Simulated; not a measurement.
# MgH12Cl2O6: molecular dynamics (part 1 of 2)

- system: MgH12Cl2O6 (disordered cell, 21 atoms in the cell)
- method: DFT r2SCAN-D3(BJ), scalar-relativistic, plane waves, PAW, no spin polarisation

It belongs to a series of runs on one base structure; here: dynamics from the start.

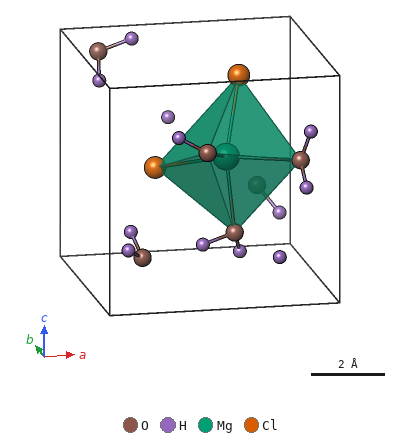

Fig. 1: The structure as given in the input (polyhedral view of the cell of the calculation, seen slightly off an axis; polyhedra are completed across the faces of the cell).

Input file
```yaml
accuracy: low
crystal:
  lattice:
    - [6.468088, 0.0, 0.0]
    - [0.0, 6.468088, 0.0]
    - [0.0, 0.0, 6.468088]
  atoms:
    - { symbol: O, position: [0.19608322, 0.24934036, 0.17866648] }
    - { symbol: H, position: [0.17160383, 0.37329328, 0.2615647] }
    - { symbol: H, position: [0.11208752, 0.14321791, 0.24302278] }
    - { symbol: O, position: [0.83875221, 0.91914247, 0.28794303] }
    - { symbol: H, position: [0.74074729, 1.00694959, 0.21419419] }
    - { symbol: H, position: [0.92171371, 0.84956919, 0.18047515] }
    - { symbol: O, position: [0.60484647, 0.28681128, 0.25743025] }
    - { symbol: H, position: [0.64836021, 0.38309601, 0.14727469] }
    - { symbol: H, position: [0.46023845, 0.25816052, 0.21923299] }
    - { symbol: O, position: [0.13222846, 0.84593483, 0.93527783] }
    - { symbol: H, position: [0.27032052, 0.81387844, 0.99219776] }
    - { symbol: H, position: [0.11179627, 0.73215371, 0.83784861] }
    - { symbol: O, position: [0.87773187, 0.22070927, 0.57759902] }
    - { symbol: H, position: [0.91147073, 0.17056988, 0.71436515] }
    - { symbol: H, position: [0.87635509, 0.09463787, 0.48958264] }
    - { symbol: O, position: [0.44926504, 0.10903882, 0.6619154] }
    - { symbol: H, position: [0.32092633, 0.0945933, 0.73890776] }
    - { symbol: H, position: [0.46373287, -0.02477017, 0.59311404] }
    - { symbol: Mg, position: [0.58950889, 0.38685592, 0.56592089] }
    - { symbol: Cl, position: [0.68137254, 0.55799609, -0.12539696] }
    - { symbol: Cl, position: [0.33529228, 0.64052953, 0.4663356] }
basis:
  ecutwfc: 500.0
kpoints:
  mp_grid: { grid: [1, 1, 1] }
hamiltonian:
  xc: r2scan
  dispersion: d3bj
scf:
  occupations: { method: fermi_dirac, width: 0.05 }
  lower_state_search: "off"
md:
  timestep: 0.5
  n_steps: 90
  ensemble: nvt_langevin
  temperature: 300.0
  initial_velocities: maxwell_boltzmann
  seed: 739797
  friction: 0.02
```

Run as:
```bash
dft run input.yaml --threads 1 --pin off --max-ram 3072MiB --backend cpu --events-out ev --progress --plain --runs-dir out
```

What the program printed
```
Warning: md: disabling space-group detection — thermal motion breaks the input geometry's symmetry, so no spatial operation reduces the k-mesh or symmetrises the density; time reversal is kept, so that k and −k are solved as one point where they differ and the mesh holds both, and exact exchange and, on two spinor components, a DFT+U term hold to it where the run has them: on two components no moment then forms, and a state that bears one, which a typed moment (crystal.atoms[].spin; refused beside efield: under a hybrid functional) reaches, can lie lower, under hf by electronvolts; crystal.symmetry.detect: false (a key that needs symmetry detection or time reversal refuses this as the deck is read) with time_reversal: false beside it drops time reversal too
Warning: the engine holds no damping parameters fitted to this dispersion correction and functional, so the run takes those fitted to r2scan beside the three-body term, which d3bj leaves out (hamiltonian.dispersion, under Limitations)
settings of this run that can trade accuracy for cost: accuracy: low. Do not mix this run's numbers with those of runs without the same settings; the input reference describes each key
Engine: dft, aarch64-unknown-linux-gnu
Pseudopotentials: kind: paw
Pseudopotential: O, paw, valence charge 6, recommended cutoff 500 eV (meta_gga), O.paw
Pseudopotential: H, paw, valence charge 1, recommended cutoff 500 eV (meta_gga), H.paw
Pseudopotential: Mg, paw, valence charge 10, recommended cutoff 500 eV (meta_gga), Mg.paw
Pseudopotential: Cl, paw, valence charge 7, recommended cutoff 500 eV (meta_gga), Cl.paw
Functional definition: r2SCAN
  parameter k0 = 0.174
  parameter k1 = 0.065
  parameter a1 = 4.9479
  exchange = r2scan_x(k0 = k0, k1 = k1, a1 = a1)
  correlation = r2scan_c
Crystal: 21 atoms, lattice volume = 270.600 Å³
Basis set: ecut = 500 eV, 6931 PW (Γ), exchange–correlation on 144×144×144 points (27 copies of the dense FFT grid, shifted against one another)
Bands: 57, of which v1, the nominal top of the filled ones, is band 36 counted from 1 (35 counted from 0)
Symmetry: 1 space group operations
k-points: 1
Non-local potential: O, projectors of the file, l = 0: 2, l = 1: 2, l = 2: 1
Non-local potential: H, projectors of the file, l = 0: 2, l = 1: 1
Non-local potential: Mg, projectors of the file, l = 0: 3, l = 1: 2, l = 2: 1
Non-local potential: Cl, projectors of the file, l = 0: 2, l = 1: 2, l = 2: 2
PAW form: soft (Blöchl's): semilocal exchange-correlation on the pseudo side does not see the compensation charge
PAW frozen core: O, regenerated for the run's functional (the file was generated under x = pbe(κ = 0.804, μ = 0.2195149727645171), c = pbe(β = 0.06672455060314922))
PAW frozen core: Mg, regenerated for the run's functional (the file was generated under x = pbe(κ = 0.804, μ = 0.2195149727645171), c = pbe(β = 0.06672455060314922))
PAW frozen core: Cl, regenerated for the run's functional (the file was generated under x = pbe(κ = 0.804, μ = 0.2195149727645171), c = pbe(β = 0.06672455060314922))
PAW one-centre angular grid: O, 302 points (default); XC on 160 Gauss nodes
PAW one-centre angular grid: H, 302 points (default); XC on 160 Gauss nodes
PAW one-centre angular grid: Mg, 302 points (default); XC on 224 Gauss nodes
PAW one-centre angular grid: Cl, 302 points (default); XC on 160 Gauss nodes
Initial density: superposition of atomic densities (neutral atoms: chi_scale 0, normalization atom), corrected by the library's trained network
Initial wavefunctions: pseudopotential atomic-orbital guess
Functional: x = r2scan, c = r2scan; τ floored in thin density (d = 2e-4 eV/Å³)
SCF iter   1: F=-7705.325204 eV  HF=-7705.650652 eV  |F-HF|=3.25e-1  |Δ(HF+E_count)|=         —  Δρ=5.30e-3  dr2=5.68e-2  dr2_τ=8.70e-1  ethr=1.77e-3  ⟨swp⟩=6.0  Hψ=266  notcnv=0  defer=10
preconditioner: auto → Resta (q_TF=auto, 2.188 Å⁻¹)  ε∞=2.3  [insulator: Δε(μ)=4.690 eV  Ē_g=14.248 eV  σ=0.050 eV  W_gap=1.00  n_scr=56 (ndim 8)  ℏωp=16.3 eV  f_vac=0.241  D(μ)=0.00/eV (n_scr^D=0)  ε∞_Penn≈2.3]
SCF iter   2: F=-7705.347628 eV  HF=-7705.351072 eV  |F-HF|=3.44e-3  |Δ(HF+E_count)|=   3.00e-1  Δρ=3.09e-3  dr2=1.29e-2  dr2_τ=1.49e-3  ethr=7.89e-5  ⟨swp⟩=3.0  Hψ=118  notcnv=0  defer=14
SCF iter   3: F=-7705.348033 eV  HF=-7705.348392 eV  |F-HF|=3.59e-4  |Δ(HF+E_count)|=   2.68e-3  Δρ=9.91e-4  dr2=2.67e-3  dr2_τ=3.68e-4  ethr=1.79e-5  ⟨swp⟩=2.0  Hψ=74  notcnv=0
automatic band count: iteration 3 solves 43 bands in place of 57: the levels show a gap, and the empty bands left out lie too high to hold charge; the band table lists the bands solved (type scf.n_extra_bands for more)
SCF iter   4: F=-7705.348900 eV  HF=-7705.348833 eV  |F-HF|=6.74e-5  |Δ(HF+E_count)|=   4.41e-4  Δρ=2.09e-4  dr2=1.01e-4  dr2_τ=1.49e-5  ethr=3.70e-6  ⟨swp⟩=2.0  Hψ=71  notcnv=0
SCF iter   5: F=-7705.348921 eV  HF=-7705.348903 eV  |F-HF|=1.77e-5  |Δ(HF+E_count)|=   7.03e-5  Δρ=8.50e-5  dr2=1.73e-5  dr2_τ=1.53e-6  ethr=1.40e-7  ⟨swp⟩=2.0  Hψ=79  notcnv=0
SCF iter   6: F=-7705.348944 eV  HF=-7705.348943 eV  |F-HF|=2.65e-7  |Δ(HF+E_count)|=   4.01e-5  Δρ=3.60e-5  dr2=2.89e-6  dr2_τ=3.92e-7  ethr=2.40e-8  ⟨swp⟩=2.0  Hψ=75  notcnv=0
SCF iter   7: F=-7705.348945 eV  HF=-7705.348944 eV  |F-HF|=2.01e-7  |Δ(HF+E_count)|=   1.17e-6  Δρ=1.06e-5  dr2=2.63e-7  dr2_τ=3.17e-8  ethr=4.01e-9  ⟨swp⟩=2.0  Hψ=73  notcnv=0
SCF iter   8: F=-7705.348945 eV  HF=-7705.348945 eV  |F-HF|=3.17e-8  |Δ(HF+E_count)|=   2.61e-7  Δρ=2.49e-6  dr2=2.26e-8  dr2_τ=2.09e-9  ethr=3.66e-10  ⟨swp⟩=2.0  Hψ=74  notcnv=0
SCF iter   9: F=-7705.348945 eV  HF=-7705.348945 eV  |F-HF|=6.79e-10  |Δ(HF+E_count)|=   3.56e-8  Δρ=1.22e-6  dr2=3.07e-9  dr2_τ=4.58e-10  ethr=2.92e-11  ⟨swp⟩=5.0  Hψ=164  notcnv=0
SCF 1 converged in 9 iterations: F = -7705.348945 eV  dr2 = 3.07e-9
  greatest PAW one-centre occupation: 1.000 electrons in one spin orbital (limit 2), on the Mg atom at site 18 (counted from 0), in its partial waves of l = 0
md step     0: t =     0.00 fs  T =   285.7 K  F+E_penalty+E_count = -7705.34894471 eV  E_kin = 0.775560 eV  (9 SCF iters)
Initial density: handed on by an earlier stage of this run
Initial wavefunctions: those handed on with the density
iter 1 solved again at ethr=8.24e-6 eV; its pass at ethr=3.10e-3 eV (dr2=5.93e-3 eV) is discarded
SCF iter   1: F=-7705.350472 eV  HF=-7705.350502 eV  |F-HF|=3.00e-5  |Δ(HF+E_count)|=         —  Δρ=2.24e-3  dr2=5.92e-3  dr2_τ=3.86e-3  ethr=8.24e-6  ⟨swp⟩=3.0  Hψ=219  notcnv=0
automatic band count: iteration 1 solves 41 bands in place of 57: the levels show a gap, and the empty bands left out lie too high to hold charge; the band table lists the bands solved (type scf.n_extra_bands for more)
preconditioner: auto → Resta (q_TF=auto, 2.188 Å⁻¹)  ε∞=3.0  [insulator: Δε(μ)=4.714 eV  Ē_g=11.592 eV  σ=0.050 eV  W_gap=1.00  n_scr=56 (ndim 8)  ℏωp=16.3 eV  f_vac=0.250  D(μ)=0.00/eV (n_scr^D=0)  ε∞_Penn≈3.0]
SCF iter   2: F=-7705.352375 eV  HF=-7705.352037 eV  |F-HF|=3.38e-4  |Δ(HF+E_count)|=   1.54e-3  Δρ=1.00e-3  dr2=9.12e-4  dr2_τ=1.97e-4  ethr=8.22e-6  ⟨swp⟩=2.0  Hψ=82  notcnv=0
SCF iter   3: F=-7705.352474 eV  HF=-7705.352405 eV  |F-HF|=6.96e-5  |Δ(HF+E_count)|=   3.67e-4  Δρ=3.54e-4  dr2=1.54e-4  dr2_τ=2.51e-5  ethr=1.27e-6  ⟨swp⟩=2.0  Hψ=59  notcnv=0
SCF iter   4: F=-7705.352505 eV  HF=-7705.352497 eV  |F-HF|=7.56e-6  |Δ(HF+E_count)|=   9.21e-5  Δρ=5.16e-5  dr2=1.12e-5  dr2_τ=2.99e-7  ethr=2.14e-7  ⟨swp⟩=2.0  Hψ=72  notcnv=0
SCF iter   5: F=-7705.352527 eV  HF=-7705.352527 eV  |F-HF|=2.12e-7  |Δ(HF+E_count)|=   2.99e-5  Δρ=1.92e-5  dr2=8.30e-7  dr2_τ=8.94e-8  ethr=1.56e-8  ⟨swp⟩=2.0  Hψ=70  notcnv=0
[...]
md step     1: t =     0.50 fs  T =   284.8 K  F+E_penalty+E_count = -7705.35252733 eV  E_kin = 0.773202 eV  (8 SCF iters)
[... from here on the SCF iterations and repeated set-up lines of each step are left out, up to the last step ...]
md step     2: t =     1.00 fs  T =   264.4 K  F+E_penalty+E_count = -7705.32202625 eV  E_kin = 0.717695 eV  (7 SCF iters)
md step     3: t =     1.50 fs  T =   254.6 K  F+E_penalty+E_count = -7705.27048799 eV  E_kin = 0.691012 eV  (7 SCF iters)
md step     4: t =     2.00 fs  T =   245.2 K  F+E_penalty+E_count = -7705.21766989 eV  E_kin = 0.665453 eV  (7 SCF iters)
md step     5: t =     2.50 fs  T =   239.4 K  F+E_penalty+E_count = -7705.17975278 eV  E_kin = 0.649871 eV  (6 SCF iters)
md step     6: t =     3.00 fs  T =   246.1 K  F+E_penalty+E_count = -7705.17446465 eV  E_kin = 0.668057 eV  (5 SCF iters)
md step     7: t =     3.50 fs  T =   273.8 K  F+E_penalty+E_count = -7705.20146411 eV  E_kin = 0.743306 eV  (5 SCF iters)
md step     8: t =     4.00 fs  T =   299.8 K  F+E_penalty+E_count = -7705.23429629 eV  E_kin = 0.813727 eV  (6 SCF iters)
md step     9: t =     4.50 fs  T =   302.3 K  F+E_penalty+E_count = -7705.24650162 eV  E_kin = 0.820478 eV  (6 SCF iters)
md step    10: t =     5.00 fs  T =   292.1 K  F+E_penalty+E_count = -7705.22761163 eV  E_kin = 0.792983 eV  (7 SCF iters)
md step    11: t =     5.50 fs  T =   272.2 K  F+E_penalty+E_count = -7705.18404333 eV  E_kin = 0.738884 eV  (5 SCF iters)
md step    12: t =     6.00 fs  T =   259.9 K  F+E_penalty+E_count = -7705.13196857 eV  E_kin = 0.705507 eV  (6 SCF iters)
md step    13: t =     6.50 fs  T =   237.9 K  F+E_penalty+E_count = -7705.08816698 eV  E_kin = 0.645850 eV  (6 SCF iters)
md step    14: t =     7.00 fs  T =   241.7 K  F+E_penalty+E_count = -7705.06704058 eV  E_kin = 0.655954 eV  (5 SCF iters)
md step    15: t =     7.50 fs  T =   234.5 K  F+E_penalty+E_count = -7705.07774275 eV  E_kin = 0.636666 eV  (5 SCF iters)
md step    16: t =     8.00 fs  T =   249.2 K  F+E_penalty+E_count = -7705.11340653 eV  E_kin = 0.676577 eV  (5 SCF iters)
md step    17: t =     8.50 fs  T =   255.6 K  F+E_penalty+E_count = -7705.15176253 eV  E_kin = 0.693807 eV  (5 SCF iters)
md step    18: t =     9.00 fs  T =   266.8 K  F+E_penalty+E_count = -7705.17852560 eV  E_kin = 0.724129 eV  (5 SCF iters)
md step    19: t =     9.50 fs  T =   277.5 K  F+E_penalty+E_count = -7705.18262117 eV  E_kin = 0.753291 eV  (6 SCF iters)
md step    20: t =    10.00 fs  T =   267.1 K  F+E_penalty+E_count = -7705.15663837 eV  E_kin = 0.724907 eV  (7 SCF iters)
md step    21: t =    10.50 fs  T =   245.0 K  F+E_penalty+E_count = -7705.11133349 eV  E_kin = 0.665161 eV  (5 SCF iters)
md step    22: t =    11.00 fs  T =   228.8 K  F+E_penalty+E_count = -7705.06178755 eV  E_kin = 0.621176 eV  (6 SCF iters)
md step    23: t =    11.50 fs  T =   204.1 K  F+E_penalty+E_count = -7705.02692119 eV  E_kin = 0.554056 eV  (6 SCF iters)
md step    24: t =    12.00 fs  T =   200.4 K  F+E_penalty+E_count = -7705.01408112 eV  E_kin = 0.543997 eV  (5 SCF iters)
md step    25: t =    12.50 fs  T =   194.7 K  F+E_penalty+E_count = -7705.01530385 eV  E_kin = 0.528563 eV  (5 SCF iters)
md step    26: t =    13.00 fs  T =   212.6 K  F+E_penalty+E_count = -7705.02438703 eV  E_kin = 0.576987 eV  (6 SCF iters)
md step    27: t =    13.50 fs  T =   222.8 K  F+E_penalty+E_count = -7705.03319824 eV  E_kin = 0.604914 eV  (5 SCF iters)
md step    28: t =    14.00 fs  T =   217.8 K  F+E_penalty+E_count = -7705.03497229 eV  E_kin = 0.591111 eV  (5 SCF iters)
md step    29: t =    14.50 fs  T =   206.7 K  F+E_penalty+E_count = -7705.02502531 eV  E_kin = 0.561074 eV  (6 SCF iters)
md step    30: t =    15.00 fs  T =   217.5 K  F+E_penalty+E_count = -7705.00809287 eV  E_kin = 0.590261 eV  (7 SCF iters)
md step    31: t =    15.50 fs  T =   196.1 K  F+E_penalty+E_count = -7704.98748869 eV  E_kin = 0.532332 eV  (5 SCF iters)
md step    32: t =    16.00 fs  T =   204.1 K  F+E_penalty+E_count = -7704.96888781 eV  E_kin = 0.553963 eV  (5 SCF iters)
md step    33: t =    16.50 fs  T =   191.2 K  F+E_penalty+E_count = -7704.96121112 eV  E_kin = 0.519015 eV  (6 SCF iters)
md step    34: t =    17.00 fs  T =   193.8 K  F+E_penalty+E_count = -7704.97077072 eV  E_kin = 0.526136 eV  (6 SCF iters)
md step    35: t =    17.50 fs  T =   203.3 K  F+E_penalty+E_count = -7704.99629697 eV  E_kin = 0.551721 eV  (5 SCF iters)
md step    36: t =    18.00 fs  T =   208.2 K  F+E_penalty+E_count = -7705.02652060 eV  E_kin = 0.565195 eV  (5 SCF iters)
md step    37: t =    18.50 fs  T =   216.2 K  F+E_penalty+E_count = -7705.04908063 eV  E_kin = 0.586985 eV  (6 SCF iters)
md step    38: t =    19.00 fs  T =   220.7 K  F+E_penalty+E_count = -7705.06172484 eV  E_kin = 0.599029 eV  (6 SCF iters)
md step    39: t =    19.50 fs  T =   245.5 K  F+E_penalty+E_count = -7705.06107483 eV  E_kin = 0.666290 eV  (6 SCF iters)
md step    40: t =    20.00 fs  T =   239.7 K  F+E_penalty+E_count = -7705.04466642 eV  E_kin = 0.650716 eV  (7 SCF iters)
md step    41: t =    20.50 fs  T =   218.6 K  F+E_penalty+E_count = -7705.02532122 eV  E_kin = 0.593510 eV  (6 SCF iters)
md step    42: t =    21.00 fs  T =   207.2 K  F+E_penalty+E_count = -7705.00850342 eV  E_kin = 0.562424 eV  (5 SCF iters)
md step    43: t =    21.50 fs  T =   209.9 K  F+E_penalty+E_count = -7704.99399278 eV  E_kin = 0.569752 eV  (6 SCF iters)
md step    44: t =    22.00 fs  T =   212.5 K  F+E_penalty+E_count = -7704.98380200 eV  E_kin = 0.576738 eV  (5 SCF iters)
md step    45: t =    22.50 fs  T =   193.9 K  F+E_penalty+E_count = -7704.98085026 eV  E_kin = 0.526296 eV  (6 SCF iters)
md step    46: t =    23.00 fs  T =   217.0 K  F+E_penalty+E_count = -7704.97930689 eV  E_kin = 0.589104 eV  (5 SCF iters)
md step    47: t =    23.50 fs  T =   201.9 K  F+E_penalty+E_count = -7704.96702435 eV  E_kin = 0.547994 eV  (5 SCF iters)
md step    48: t =    24.00 fs  T =   200.0 K  F+E_penalty+E_count = -7704.94071633 eV  E_kin = 0.542789 eV  (5 SCF iters)
md step    49: t =    24.50 fs  T =   172.4 K  F+E_penalty+E_count = -7704.91186212 eV  E_kin = 0.467839 eV  (6 SCF iters)
md step    50: t =    25.00 fs  T =   185.9 K  F+E_penalty+E_count = -7704.89127701 eV  E_kin = 0.504610 eV  (7 SCF iters)
md step    51: t =    25.50 fs  T =   181.6 K  F+E_penalty+E_count = -7704.87441789 eV  E_kin = 0.493058 eV  (6 SCF iters)
md step    52: t =    26.00 fs  T =   184.4 K  F+E_penalty+E_count = -7704.86693484 eV  E_kin = 0.500645 eV  (6 SCF iters)
md step    53: t =    26.50 fs  T =   206.3 K  F+E_penalty+E_count = -7704.87162948 eV  E_kin = 0.559887 eV  (6 SCF iters)
md step    54: t =    27.00 fs  T =   208.2 K  F+E_penalty+E_count = -7704.87799417 eV  E_kin = 0.565065 eV  (6 SCF iters)
md step    55: t =    27.50 fs  T =   205.2 K  F+E_penalty+E_count = -7704.88053966 eV  E_kin = 0.556903 eV  (5 SCF iters)
md step    56: t =    28.00 fs  T =   210.0 K  F+E_penalty+E_count = -7704.88322290 eV  E_kin = 0.569995 eV  (6 SCF iters)
md step    57: t =    28.50 fs  T =   241.0 K  F+E_penalty+E_count = -7704.89205391 eV  E_kin = 0.654247 eV  (6 SCF iters)
md step    58: t =    29.00 fs  T =   234.3 K  F+E_penalty+E_count = -7704.90160414 eV  E_kin = 0.636063 eV  (5 SCF iters)
md step    59: t =    29.50 fs  T =   226.8 K  F+E_penalty+E_count = -7704.90707847 eV  E_kin = 0.615740 eV  (6 SCF iters)
md step    60: t =    30.00 fs  T =   219.8 K  F+E_penalty+E_count = -7704.90688838 eV  E_kin = 0.596644 eV  (7 SCF iters)
md step    61: t =    30.50 fs  T =   236.6 K  F+E_penalty+E_count = -7704.89845653 eV  E_kin = 0.642280 eV  (6 SCF iters)
md step    62: t =    31.00 fs  T =   241.6 K  F+E_penalty+E_count = -7704.88662434 eV  E_kin = 0.655697 eV  (6 SCF iters)
md step    63: t =    31.50 fs  T =   237.5 K  F+E_penalty+E_count = -7704.87880516 eV  E_kin = 0.644778 eV  (6 SCF iters)
md step    64: t =    32.00 fs  T =   232.0 K  F+E_penalty+E_count = -7704.87874999 eV  E_kin = 0.629663 eV  (6 SCF iters)
md step    65: t =    32.50 fs  T =   228.4 K  F+E_penalty+E_count = -7704.88161992 eV  E_kin = 0.619995 eV  (6 SCF iters)
md step    66: t =    33.00 fs  T =   234.0 K  F+E_penalty+E_count = -7704.88685617 eV  E_kin = 0.635196 eV  (5 SCF iters)
md step    67: t =    33.50 fs  T =   241.7 K  F+E_penalty+E_count = -7704.89106865 eV  E_kin = 0.656144 eV  (6 SCF iters)
md step    68: t =    34.00 fs  T =   233.5 K  F+E_penalty+E_count = -7704.88483809 eV  E_kin = 0.633786 eV  (5 SCF iters)
md step    69: t =    34.50 fs  T =   237.4 K  F+E_penalty+E_count = -7704.86559772 eV  E_kin = 0.644377 eV  (5 SCF iters)
md step    70: t =    35.00 fs  T =   231.6 K  F+E_penalty+E_count = -7704.83752414 eV  E_kin = 0.628763 eV  (8 SCF iters)
md step    71: t =    35.50 fs  T =   201.5 K  F+E_penalty+E_count = -7704.80551029 eV  E_kin = 0.547083 eV  (5 SCF iters)
md step    72: t =    36.00 fs  T =   204.9 K  F+E_penalty+E_count = -7704.77959108 eV  E_kin = 0.556159 eV  (6 SCF iters)
md step    73: t =    36.50 fs  T =   207.2 K  F+E_penalty+E_count = -7704.76649687 eV  E_kin = 0.562324 eV  (6
[...]
SCF iter   6: F=-7704.763628 eV  HF=-7704.763628 eV  |F-HF|=2.87e-8  |Δ(HF+E_count)|=   3.25e-7  Δρ=7.57e-6  dr2=1.22e-7  dr2_τ=1.56e-8  ethr=1.40e-9  ⟨swp⟩=2.0  Hψ=70  notcnv=0
SCF iter   7: F=-7704.763628 eV  HF=-7704.763628 eV  |F-HF|=9.69e-9  |Δ(HF+E_count)|=   6.30e-8  Δρ=1.91e-6  dr2=1.07e-8  dr2_τ=1.32e-9  ethr=2.92e-11  ⟨swp⟩=6.0  Hψ=174  notcnv=0
SCF 91 converged in 7 iterations: F = -7704.763628 eV  dr2 = 1.07e-8
md step    90: t =    45.00 fs  T =   209.1 K  F+E_penalty+E_count = -7704.76362827 eV  E_kin = 0.567598 eV  (7 SCF iters)
iter 1 solved again at ethr=1.48e-11 eV; its pass at ethr=3.10e-3 eV (dr2=1.07e-8 eV) is discarded
SCF iter   1: F=-7704.763628 eV  HF=-7704.763628 eV  |F-HF|=9.70e-9  |Δ(HF+E_count)|=         —  Δρ=1.91e-6  dr2=1.07e-8  dr2_τ=1.32e-9  ethr=1.48e-11  ⟨swp⟩=5.0  Hψ=287  notcnv=0
preconditioner: auto → Resta (q_TF=auto, 2.188 Å⁻¹)  ε∞=2.3  [insulator: Δε(μ)=4.533 eV  Ē_g=14.313 eV  σ=0.050 eV  W_gap=1.00  n_scr=56 (ndim 8)  ℏωp=16.3 eV  f_vac=0.257  D(μ)=0.00/eV (n_scr^D=0)  ε∞_Penn≈2.3]
SCF iter   2: F=-7704.763628 eV  HF=-7704.763628 eV  |F-HF|=5.72e-9  |Δ(HF+E_count)|=   6.72e-9  Δρ=8.32e-7  dr2=3.07e-9  dr2_τ=1.75e-10  ethr=1.48e-11  ⟨swp⟩=4.0  Hψ=156  notcnv=0
SCF 92 converged in 2 iterations: F = -7704.763628 eV  dr2 = 3.07e-9
```

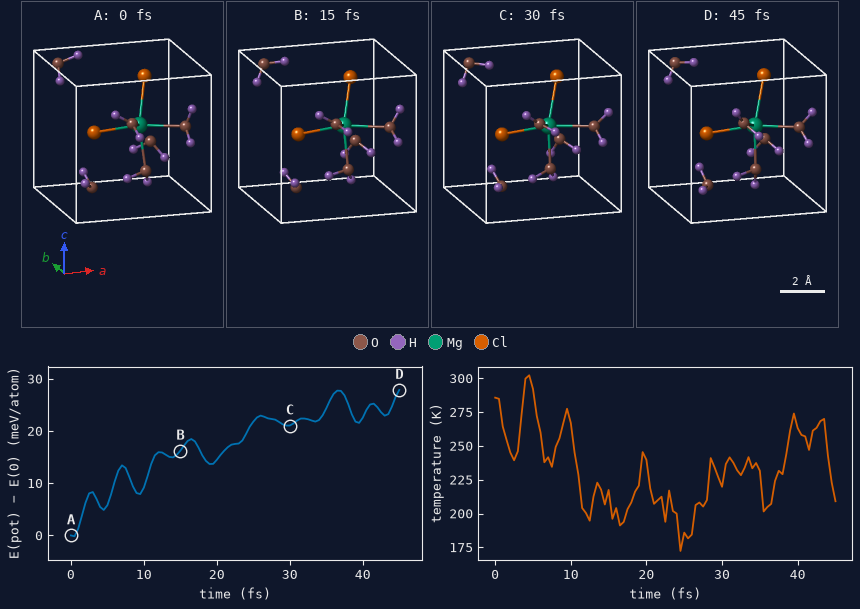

Fig. 2: Frames of the molecular dynamics (ball-and-stick, simulation cell, seen slightly off an axis) above the curves, on which the letters mark them. The trajectory kept here has 91 frames over 45 fs. The temperature starts at 286 K, ranges from 172 to 302 K and averages 228 K over the second half. The potential energy ends 27.9 meV/atom above its first value. With the common drift removed, the root-mean-square displacement is 0.34 Å, and H14 has moved furthest (0.84 Å).

A run of the r2SCAN-D3(BJ) dynamics calculation behind this (21 atoms in its input) needed 8.5 min of wall time on one thread of Arm Neoverse V1. The host was shared with other jobs. The program was a development build.
